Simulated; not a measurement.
# NiCl2: single-point calculation

System: NiCl2 (6 atoms in the cell).
Method: DFT PBE+U, scalar-relativistic, plane waves, PAW, Ueff = 3 eV on Ni d, spin-polarised.

The structure was built on a prototype by a generator; it need not be a known phase. It belongs to a series of runs on one base structure; here: antiferromagnetic in the cell, signs +-. Figures and captions count atoms from 1; the log counts them from 0 in places.

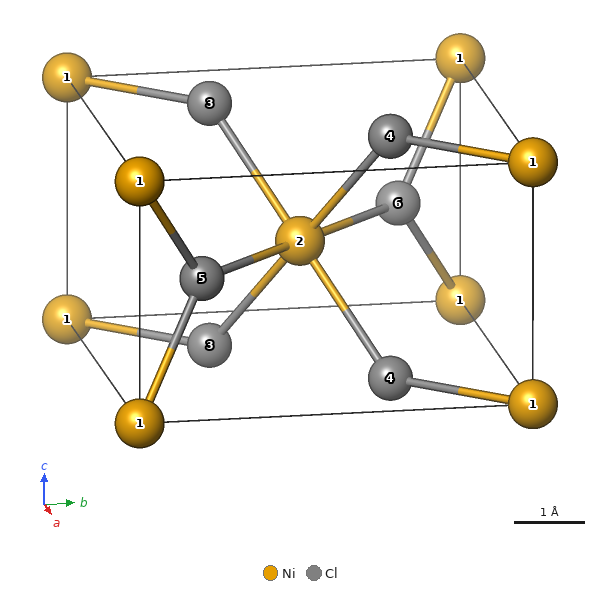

Fig. 1: The structure (ball-and-stick view of the cell of the calculation, seen slightly off an axis; atoms are numbered from 1 in the order of the input). Near neighbours in the crystal (not all of them lie inside the picture): Ni has 6 Cl at 2.39 to 2.47 Å; Cl has 3 Ni at 2.39 to 2.47 Å.

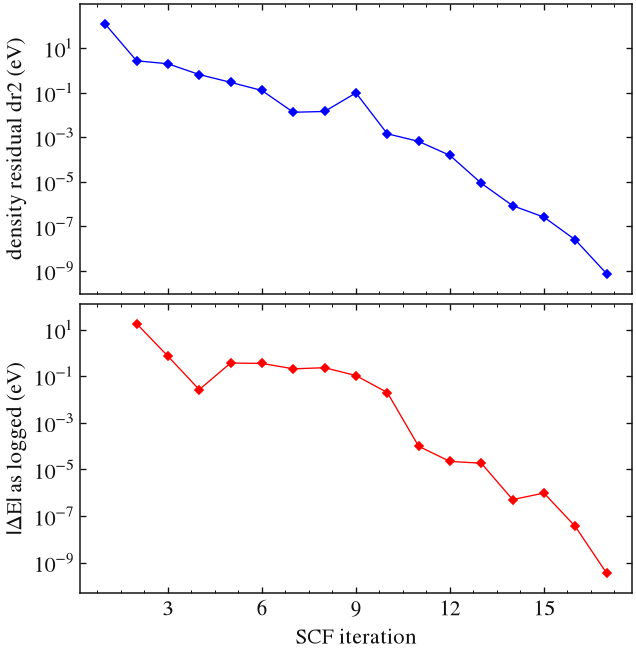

Fig. 2: Convergence of the self-consistent field: density residual dr2 and size of the energy change against the SCF iteration. The residual comes down, with one marked jump up, by a factor of about 7, at step 9.

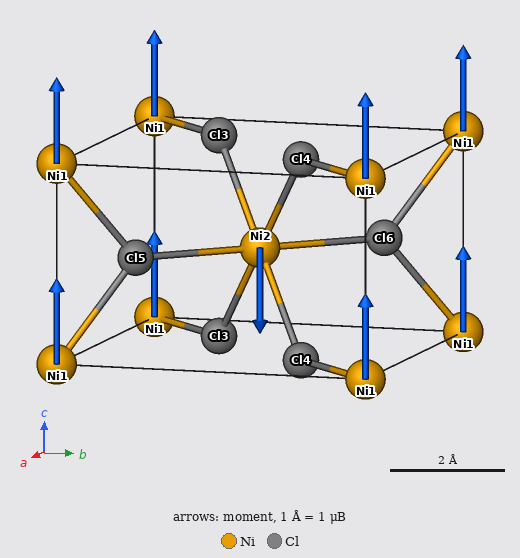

Fig. 3: Magnetic moments of the sites as blue arrows (ball-and-stick view of the cell of the calculation, seen slightly off an axis; atoms are numbered from 1 in the order of the input); small moments hardly show. The run is collinear, so the axis drawn is arbitrary. Site moments: Ni1 (1.55 μB); Ni2 (−1.55 μB). They are counted near the atoms and needn't add up to the moment of the cell.

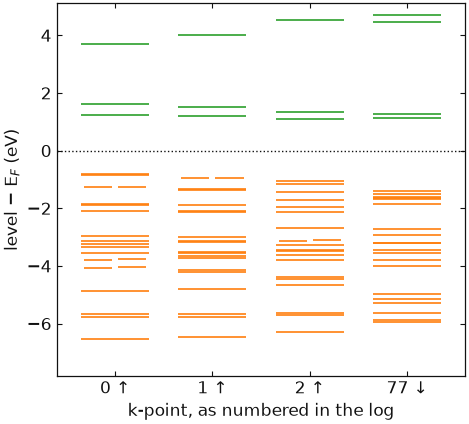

Fig. 4: Kohn–Sham levels near the Fermi level (dotted) at the few k-points that the log prints; levels within 0.02 eV of each other stand side by side. Among these points the highest filled and lowest empty levels are 1.92 eV apart; the gap on the full mesh, 1.62 eV, has an edge at a point that isn't printed.

The input that produced these results follows, with the program's output.

### Input file
```yaml
crystal:
  lattice:
    - [5.721872851, 0.0, 0.0]
    - [0.0, 5.721872851, 0.0]
    - [0.0, 0.0, 3.5889955795]
  atoms:
    - { symbol: Ni, position: [0.0, 0.0, 0.0], spin: 2.0 }
    - { symbol: Ni, position: [0.5, 0.5, 0.5], spin: -2.0 }
    - { symbol: Cl, position: [0.3057829374, 0.3057829374, 0.0] }
    - { symbol: Cl, position: [0.6942170626, 0.6942170626, 0.0] }
    - { symbol: Cl, position: [0.8057829374, 0.1942170626, 0.5] }
    - { symbol: Cl, position: [0.1942170626, 0.8057829374, 0.5] }
basis:
  ecutwfc: 420
kpoints:
  mp_grid: { grid: [6, 6, 10] }
hamiltonian:
  xc: pbe
  hubbard: { sites: [{ species: Ni, l: d, u_eff: 3.0 }] }
scf:
  occupations: { method: gaussian, width: 0.05 }
output:
  forces: true
  stress: true
  eigenvalues: true
  populations: true
magnetization:
  spin_polarized: true
```

Launched with:
```bash
dft run input.yaml --threads 1 --pin off --max-ram 2560MiB --backend cpu --events-out ev --progress --plain --runs-dir out
```

### What the program printed
```
Ni: projections on atomic orbitals take those of the free atom [Ne] 3s2 3p6 3d8 4s2, of charge +0.00 (hamiltonian.pseudopotentials.projection_atoms); the dataset's partial waves leave at most 1.6e-6 of an orbital's norm unspanned inside its sphere
Cl: projections on atomic orbitals take those of the free atom [Ne] 3s2 3p5, of charge +0.00 (hamiltonian.pseudopotentials.projection_atoms); the dataset's partial waves leave at most 2.1e-7 of an orbital's norm unspanned inside its sphere
Engine: dft, aarch64-unknown-linux-gnu
Pseudopotentials: kind: paw
Pseudopotential: Ni, paw, valence charge 18, recommended cutoff 420 eV (normal), Ni.paw
Pseudopotential: Cl, paw, valence charge 7, recommended cutoff 420 eV (normal), Cl.paw
Functional definition: PBE
  parameter kappa = 0.804
  parameter beta = 0.06672455060314922
  exchange = pbe_x(kappa = kappa, mu = beta*pi^2/3)
  correlation = pbe_c(beta = beta)
Crystal: 6 atoms, lattice volume = 117.503 Å³
Basis set: ecut = 420 eV, 2295 PW (Γ), exchange–correlation on 80×80×48 points (8 copies of the dense FFT grid, shifted against one another)
Bands: 41, of which v1, the nominal top of the filled ones, is band 32 counted from 1 (31 counted from 0)
Symmetry: 8 space group operations
Space group: Cmmm (ITA 65), of the structure as read, at distance tolerance 4.9e-5 Å
Magnetic group: BNS 136.498 (UNI 1158), of the structure as read, at distance tolerance 4.9e-5 Å
k-points: 78 of 360
Non-local potential: Ni, projectors of the file, l = 0: 3, l = 1: 2, l = 2: 3, l = 3: 1
Non-local potential: Cl, projectors of the file, l = 0: 2, l = 1: 2, l = 2: 2
PAW form: soft (Blöchl's): semilocal exchange-correlation on the pseudo side does not see the compensation charge
PAW one-centre angular grid: Ni, 590 points (default); XC on 64 Gauss nodes
PAW one-centre angular grid: Cl, 110 points (default); XC on 64 Gauss nodes
Initial density: superposition of atomic densities (chi_scale 0.1, normalization cell, long waves kept (reshape's long-wave potential 0.01 eV rms))
Starting moments: Σ|m| = 4 μB on 2 of 6 sites
Starting magnetic order: altermagnet, d-wave, planar spin-momentum locking; spin-degenerate planes through Γ normal to [0 1 0], [1 0 0] of the run's lattice
Initial wavefunctions: pseudopotential atomic-orbital guess
Functional: x = pbe(κ = 0.804, μ = 0.2195149727645171), c = pbe(β = 0.06672455060314922)
SCF iter   1: F=—  HF=-16017.108926 eV  |F-HF|=—  |Δ(HF+E_count)|=         —  Δρ=2.04e-1 (↑2.04e-1 ↓2.04e-1)  dr2=1.19e2  dr2_m=1.41e1  M=-0.000 μB ∫|m|=0.417 μB  β_m=0.30  ethr=3.10e-3  ⟨swp⟩=6.7  Hψ=26147  notcnv=0  defer=50
preconditioner: auto → Kerker (q_TF=auto, 2.466 Å⁻¹)  [metal: Δε(μ)=0.004 eV  Ē_g=12.550 eV  σ=0.050 eV  W_gap=0.04  n_scr=38 (ndim 8)  ℏωp=23.7 eV  f_vac=0.045  D(μ)=8.83/eV (n_scr^D=96)]
spin=Collinear: Kerker preconditioning applied to the charge; magnetization (m = ρ↑ − ρ↓) channel mixes plain (no charge-response kernel on spin).
SCF iter   2: F=—  HF=-15998.976040 eV  |F-HF|=—  |Δ(HF+E_count)|=    1.81e1  Δρ=4.10e-2 (↑4.10e-2 ↓4.10e-2)  dr2=2.69e0  dr2_m=6.64e-1  M=0.000 μB ∫|m|=2.278 μB  β_m=0.30  ethr=3.10e-3  ⟨swp⟩=4.0  Hψ=18317  notcnv=0  defer=394
SCF iter   3: F=—  HF=-15998.251103 eV  |F-HF|=—  |Δ(HF+E_count)|=   7.25e-1  Δρ=2.57e-2 (↑2.57e-2 ↓2.57e-2)  dr2=1.98e0  dr2_m=2.47e-1  M=0.000 μB ∫|m|=2.485 μB  β_m=1.00  ethr=3.10e-3  ⟨swp⟩=2.2  Hψ=12964  notcnv=0  defer=518
SCF iter   4: F=—  HF=-15998.224485 eV  |F-HF|=—  |Δ(HF+E_count)|=   2.66e-2  Δρ=2.94e-2 (↑2.94e-2 ↓2.93e-2)  dr2=6.49e-1  dr2_m=7.18e-1  M=0.000 μB ∫|m|=3.280 μB  β_m=1.00  ethr=3.09e-3  ⟨swp⟩=2.6  Hψ=13250  notcnv=0  defer=524
SCF iter   5: F=—  HF=-15998.592997 eV  |F-HF|=—  |Δ(HF+E_count)|=   3.69e-1  Δρ=1.07e-2 (↑1.07e-2 ↓1.07e-2)  dr2=2.91e-1  dr2_m=1.83e-2  M=0.000 μB ∫|m|=3.399 μB  β_m=1.00  ethr=1.01e-3  ⟨swp⟩=2.8  Hψ=11094  notcnv=0  defer=554
SCF iter   6: F=—  HF=-15998.946752 eV  |F-HF|=—  |Δ(HF+E_count)|=   3.54e-1  Δρ=6.14e-3 (↑6.13e-3 ↓6.14e-3)  dr2=1.25e-1  dr2_m=3.66e-3  M=0.000 μB ∫|m|=3.354 μB  β_m=0.30  ethr=4.55e-4  ⟨swp⟩=2.8  Hψ=11398  notcnv=0  defer=618
Mixer restart at iter 6: flushing history
spin-set hold released at iteration 6 (site moments contracting): the magnetisation degrees of freedom join the quasi-Newton model from the next iteration; the mixer history was flushed
SCF iter   7: F=—  HF=-15999.155025 eV  |F-HF|=—  |Δ(HF+E_count)|=   2.08e-1  Δρ=3.84e-3 (↑3.84e-3 ↓3.84e-3)  dr2=1.32e-2  dr2_m=1.08e-2  M=0.000 μB ∫|m|=3.462 μB  β_m=0.59  ethr=1.96e-4  ⟨swp⟩=2.7  Hψ=10484  notcnv=0  defer=626
SCF iter   8: F=—  HF=-15999.387150 eV  |F-HF|=—  |Δ(HF+E_count)|=   2.32e-1  Δρ=4.99e-3 (↑4.99e-3 ↓4.98e-3)  dr2=1.43e-2  dr2_m=2.32e-2  M=0.000 μB ∫|m|=3.535 μB  β_m=0.79  ethr=2.07e-5  ⟨swp⟩=2.0  Hψ=11528  notcnv=0  defer=626
SCF iter   9: F=—  HF=-15999.494217 eV  |F-HF|=—  |Δ(HF+E_count)|=   1.07e-1  Δρ=5.99e-3 (↑5.96e-3 ↓5.99e-3)  dr2=9.76e-2  dr2_m=8.52e-3  M=0.000 μB ∫|m|=3.634 μB  β_m=0.75  ethr=2.07e-5  ⟨swp⟩=2.2  Hψ=12927  notcnv=0  defer=626
SCF iter  10: F=—  HF=-15999.474185 eV  |F-HF|=—  |Δ(HF+E_count)|=   2.00e-2  Δρ=7.33e-4 (↑7.33e-4 ↓7.15e-4)  dr2=1.43e-3  dr2_m=3.27e-4  M=0.000 μB ∫|m|=3.599 μB  β_m=0.88  ethr=2.07e-5  ⟨swp⟩=2.0  Hψ=12009  notcnv=0  defer=626
SCF iter  11: F=—  HF=-15999.474284 eV  |F-HF|=—  |Δ(HF+E_count)|=   9.86e-5  Δρ=6.34e-4 (↑6.34e-4 ↓5.58e-4)  dr2=6.50e-4  dr2_m=1.74e-4  M=0.000 μB ∫|m|=3.594 μB  β_m=0.94  ethr=2.24e-6  ⟨swp⟩=2.0  Hψ=9056  notcnv=0  defer=626
SCF iter  12: F=—  HF=-15999.474262 eV  |F-HF|=—  |Δ(HF+E_count)|=   2.20e-5  Δρ=3.58e-4 (↑1.47e-4 ↓3.58e-4)  dr2=1.53e-4  dr2_m=3.07e-5  M=0.000 μB ∫|m|=3.594 μB  β_m=0.72  ethr=1.01e-6  ⟨swp⟩=2.0  Hψ=7455  notcnv=0  defer=626
SCF iter  13: F=—  HF=-15999.474243 eV  |F-HF|=—  |Δ(HF+E_count)|=   1.85e-5  Δρ=7.49e-5 (↑7.49e-5 ↓4.65e-5)  dr2=8.59e-6  dr2_m=1.87e-6  M=0.000 μB ∫|m|=3.595 μB  β_m=0.71  ethr=2.39e-7  ⟨swp⟩=2.0  Hψ=8192  notcnv=0  defer=626
SCF iter  14: F=—  HF=-15999.474244 eV  |F-HF|=—  |Δ(HF+E_count)|=   5.08e-7  Δρ=1.12e-5 (↑1.09e-5 ↓1.12e-5)  dr2=8.47e-7  dr2_m=1.06e-8  M=0.000 μB ∫|m|=3.595 μB  β_m=0.86  ethr=1.34e-8  ⟨swp⟩=2.1  Hψ=8813  notcnv=0  defer=626
SCF iter  15: F=—  HF=-15999.474245 eV  |F-HF|=—  |Δ(HF+E_count)|=   9.66e-7  Δρ=8.51e-6 (↑8.51e-6 ↓6.60e-6)  dr2=2.59e-7  dr2_m=2.01e-8  M=0.000 μB ∫|m|=3.595 μB  β_m=0.93  ethr=1.32e-9  ⟨swp⟩=2.0  Hψ=9071  notcnv=0  defer=626
iter 16 met the thresholds in force, and the SCF goes on: an eigenvalue changes by 0.91 meV, over its tolerance of 0.50 meV (output.eigenvalues, Limitations)
SCF iter  16: F=-15999.474245 eV  HF=-15999.474245 eV  |F-HF|=1.46e-8  |Δ(HF+E_count)|=   3.55e-8  Δρ=2.38e-6 (↑1.82e-6 ↓2.38e-6)  dr2=2.48e-8  dr2_m=2.72e-10  M=0.000 μB ∫|m|=3.595 μB  β_m=0.96  ethr=1.56e-10  ⟨swp⟩=11.6  Hψ=30749  notcnv=0
SCF iter  17: F=-15999.474245 eV  HF=-15999.474245 eV  |F-HF|=1.49e-10  |Δ(HF+E_count)|=  3.51e-10  Δρ=5.15e-7 (↑3.50e-7 ↓5.15e-7)  dr2=7.51e-10  dr2_m=2.79e-11  M=0.000 μB ∫|m|=3.595 μB  ethr=3.88e-11  ⟨swp⟩=2.0  Hψ=18414  notcnv=0
SCF 1 converged in 17 iterations: F = -15999.474245 eV  dr2 = 7.51e-10
  greatest PAW one-centre occupation: 1.002 electrons in one spin orbital (limit 2), on the Ni atom at site 0 (counted from 0), in its partial waves of l = 1
SCF converged after 17 iterations
an eigenvalue changed by more than its tolerance at an iteration that met the thresholds in force, so the SCF went on 1 time: the last check found none over its tolerance
Magnetization: 0.0000 μB (32.0000 up, 32.0000 down)
Absolute magnetization: 3.5938 μB (∫|ρ↑−ρ↓|, with the PAW one-centre terms)
Spin contamination: 1.8909 ħ² per cell (⟨S²⟩ above its minimum at these occupations)
Per-site moments (μB) at R_I (Å): [(1.5489864261761657, 0.983977444745998), (-1.5489859923710751, 0.9839774447459978), (-0.0469656071402875, 0.9839774447459978), (-0.04696560714028737, 0.983977444745998), (0.04696536824763491, 0.983977444745998), (0.04696536824763484, 0.983977444745998)]
Free energy (F): -15999.474245 eV
Harris-Foulkes:  -15999.474245 eV  (|F-HF|=1.49e-10)
Internal energy: -15999.474245 eV  (E = F + TS)
E sigma→0 (E₀):  -15999.474245 eV
Fermi energy:    5.851475 eV
--- Per-component energies (eV) ---
  E_band       = -1064.007432
  E_kinetic    = 1195.101131
  E_local      = -11389.886036  (includes V_loc(G=0)·N_el)
  E_nonlocal   = 1398.098904
  E_hartree    = 4750.082432
  E_xc         = -591.572619
  E_vxc        = -698.110122  (∫ρ·V_xc dr)
  E_hubbard    = 1.187137  (on-site DFT+U / exact-exchange correction)
  E_vhub       = -22.861673  (the Hubbard potential's part of the band-sum identity)
  E_paw        = -5902.788446  (= ΣΔE_a)
  E_vpaw       = -1046.516740  (= ΣTr[D̂ρ^β])
  E_aug_tail   = 0.001433  (compensation charges beyond the density's cutoff)
  E_ewald      = -5459.698181
  E_smearing   = -0.000000  (= −TS)
  E_closure    = 0.000000  (closes the sum)
  Σ components = -15999.474245   (vs F -15999.474245, Δ=0.00e0)
--- Forces (eV/Å), atoms counted from 1 ---
  atom   1  Ni     0.00000000     0.00000000     0.00000000
  atom   2  Ni     0.00000000     0.00000000     0.00000000
  atom   3  Cl    -0.02951396    -0.02951396     0.00000000
  atom   4  Cl     0.02951396     0.02951396     0.00000000
  atom   5  Cl    -0.02951270     0.02951270     0.00000000
  atom   6  Cl     0.02951270    -0.02951270     0.00000000
  max |Σ_I F_I| component: 6.94e-18 eV/Å
--- Stress (GPa, compression-positive) ---
        0.941372       0.000002       0.000000
        0.000002       0.941372       0.000000
        0.000000       0.000000       0.527324
  P = ⅓ Tr σ = 0.8034 GPa (8.034 kbar)
--- Band table (eV; the first three rows and the last of 156) ---
  k-point 0 ↑: bands = ["-98.8682", "-96.9004", "-59.2695", "-59.2692", "-59.1799", "-57.3403", "-57.3390", "-57.2781", "-9.8769", "-8.7829", "-8.7162", "-8.6988", "-0.6985", "0.0889", "0.1732", "0.9829", "1.7929", "1.8081", "2.0721", "2.0765", "2.3128", "2.5021", "2.6141", "2.7222", "2.8961", "3.7489", "3.9720", "4.0154", "4.5786", "4.5867", "4.9904", "5.0436", "7.0750", "7.4580", "9.5442", "11.7839", "12.0932", "12.1595", "13.1531", "13.5688", "15.7713"]
  k-point 1 ↑: bands = ["-98.8682", "-96.9004", "-59.2695", "-59.2693", "-59.1798", "-57.3403", "-57.3391", "-57.2781", "-9.8261", "-8.7740", "-8.6998", "-8.6945", "-0.6291", "0.0948", "0.1923", "1.0386", "1.6569", "1.7002", "2.1345", "2.2111", "2.2912", "2.3242", "2.6839", "2.7260", "2.8491", "3.7188", "3.7455", "3.9701", "4.4980", "4.5319", "4.9120", "4.9145", "7.0454", "7.3469", "9.8484", "12.0687", "12.4901", "12.5706", "12.7928", "14.0453", "15.7759"]
  k-point 2 ↑: bands = ["-98.8682", "-96.9004", "-59.2696", "-59.2695", "-59.1798", "-57.3403", "-57.3394", "-57.2781", "-9.6814", "-8.7503", "-8.6926", "-8.6565", "-0.4341", "0.1333", "0.2256", "1.1960", "1.3874", "1.4573", "2.0745", "2.2354", "2.3550", "2.3888", "2.5922", "2.7223", "2.7379", "3.1557", "3.7370", "3.8843", "4.1558", "4.4016", "4.6925", "4.7987", "6.9650", "7.1782", "10.3960", "12.6596", "12.7064", "13.4571", "13.5440", "14.6681", "15.3905"]
  k-point 77 ↓: bands = ["-98.8682", "-96.9004", "-59.2703", "-59.2695", "-59.1798", "-57.3403", "-57.3402", "-57.2780", "-8.9471", "-8.9068", "-8.7350", "-8.5887", "-0.1032", "-0.0065", "0.2257", "0.5688", "0.7212", "0.8758", "1.8417", "2.0580", "2.2883", "2.3994", "2.6351", "2.6595", "2.9227", "3.1242", "3.9984", "4.1570", "4.2155", "4.2585", "4.3599", "4.4551", "6.9932", "7.1221", "10.3254", "10.5610", "13.0888", "13.1065", "14.1730", "14.2084", "15.4205"]
Occupation matrices written to [file]
--- Löwdin populations: 6 sites ---
  site symbol       q [e]    m [muB]
     0     Ni     16.9749     1.5151
     1     Ni     16.9749    -1.5151
     2     Cl      7.4379    -0.0753
     3     Cl      7.4379    -0.0753
     4     Cl      7.4379     0.0753
     5     Cl      7.4379     0.0753
  spilling = 0.004666 (of n_electrons = 64.000000)
```

### File populations.tsv
```
# site	symbol	l	j	q_up	q_dn
# orbitals = lowdin
# n_electrons = 64.000000
# spilling = 0.004666
# projection_atom_Ni: [Ne] 3s2 3p6 3d8 4s2
# projection_atom_Cl: [Ne] 3s2 3p5
0	Ni	0_3S	-	0.999469	0.999542
0	Ni	0_4S	-	0.271395	0.270967
0	Ni	1_3P	-	2.999787	2.999798
0	Ni	2_3D	-	4.974384	3.459589
1	Ni	0_3S	-	0.999542	0.999469
1	Ni	0_4S	-	0.270967	0.271395
1	Ni	1_3P	-	2.999798	2.999787
1	Ni	2_3D	-	3.459590	4.974384
2	Cl	0_3S	-	0.961599	0.964663
2	Cl	1_3P	-	2.719701	2.791921
3	Cl	0_3S	-	0.961599	0.964663
3	Cl	1_3P	-	2.719701	2.791921
4	Cl	0_3S	-	0.964663	0.961599
4	Cl	1_3P	-	2.791921	2.719701
5	Cl	0_3S	-	0.964663	0.961599
5	Cl	1_3P	-	2.791921	2.719701
```

### Key numbers

```csv
quantity,value
outcome,converged
space group (tolerance 0.01 Å),P4₂/mnm (136)
electrons treated,64
free energy,−15999.4742 eV
Fermi energy,5.851 eV
gap on the k-point mesh,1.62 eV
net moment of the cell,0.00 μB
integrated absolute moment,3.59 μB
pressure,0.80 GPa
largest force (length of the vector),0.042 eV/Å
hardware,"1 thread of Arm Neoverse V1, 24 GiB of memory available, shared host"
wall time,100 s
peak memory,0.89 GiB
```

The electronic state found may not be the lowest one.
